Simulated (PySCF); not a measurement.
## Electronic structure of C3H5ClN2Si (SMILES [SiH3]n1cncc1Cl) in real space

```json
{"atom": "Si", "x (Å)": "1.0913", "y (Å)": "2.7394", "z (Å)": "-0.0796"}
{"atom": "N", "x (Å)": "-0.6804", "y (Å)": "2.5707", "z (Å)": "-0.2296"}
{"atom": "C", "x (Å)": "-1.4447", "y (Å)": "1.4386", "z (Å)": "-0.0620"}
{"atom": "N", "x (Å)": "-2.7196", "y (Å)": "1.6582", "z (Å)": "-0.2327"}
{"atom": "C", "x (Å)": "-2.8375", "y (Å)": "2.9885", "z (Å)": "-0.5279"}
{"atom": "C", "x (Å)": "-1.5922", "y (Å)": "3.5615", "z (Å)": "-0.5289"}
{"atom": "Cl", "x (Å)": "-1.0751", "y (Å)": "5.1650", "z (Å)": "-0.8220"}
{"atom": "H", "x (Å)": "1.6646", "y (Å)": "3.1845", "z (Å)": "-1.3769"}
{"atom": "H", "x (Å)": "1.5560", "y (Å)": "1.3709", "z (Å)": "0.2718"}
{"atom": "H", "x (Å)": "1.4113", "y (Å)": "3.7096", "z (Å)": "1.0001"}
{"atom": "H", "x (Å)": "-0.9930", "y (Å)": "0.4776", "z (Å)": "0.1867"}
{"atom": "H", "x (Å)": "-3.7938", "y (Å)": "3.4700", "z (Å)": "-0.7232"}
```

Geometry: PBE0-D3(BJ)/def2-SVP.

Level of theory: CAM-B3LYP/def2-SVPD, SCF density, gas phase in PySCF 2.14.0.

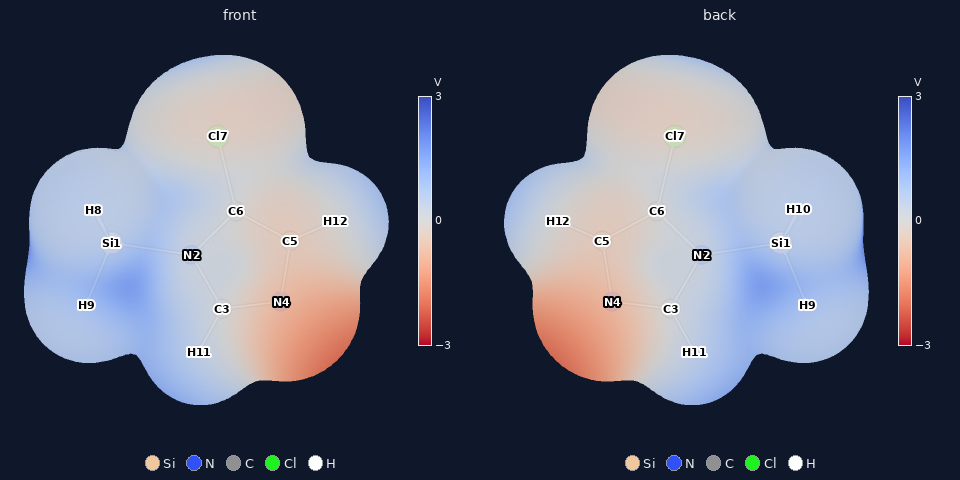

Figure 1. The electrostatic potential painted on the density surface at 0.002 e/bohr³, seen from the front and from behind; the colour scale runs from red (negative) to blue (positive).

Describe the electrostatic potential map.

The most negative region (about −2.0 V) lies over N4, the most positive (about +2.0 V) over Si1. Cl7 shows a σ-hole: about +0.8 V at the tip opposite its bond, against about 0.0 V on its flanks. N4 is a likely acceptor of a hydrogen bond.

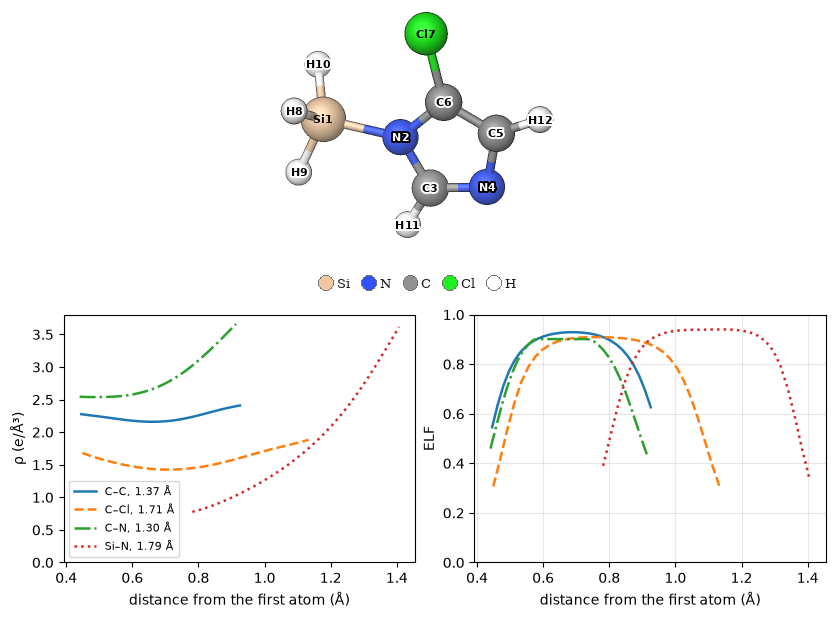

Figure 2. Electron density and electron localisation function along straight lines between neighbouring atoms. The curves leave out the atomic cores. The structure is drawn too.

What kind of bonding do the profiles show?

C–C (1.37 Å): ρ at the midpoint is about 2.2 e/Å³; the ELF peaks at about 0.95 between the atoms, as expected for a covalent bond.
C–Cl (1.71 Å): ρ is about 1.5 e/Å³ halfway; the ELF peaks at about 0.90 between the atoms; a shared electron pair.
C–N (1.30 Å): the density is about 2.6 e/Å³ at the midpoint; the ELF peaks at about 0.90 between the atoms; a covalent bond.
Si–N (1.79 Å): the density is about 0.98 e/Å³ at the midpoint; the ELF peaks at about 0.95 between the atoms: a polar covalent bond.

Time and hardware: the TDDFT CAM-B3LYP/def2-SVPD run behind this (12 atoms in its input) needed 81 s (wall time) on one thread of Arm Neoverse V1, with a peak memory of 1.1 GiB. The host was shared with other jobs, which can slow a run.
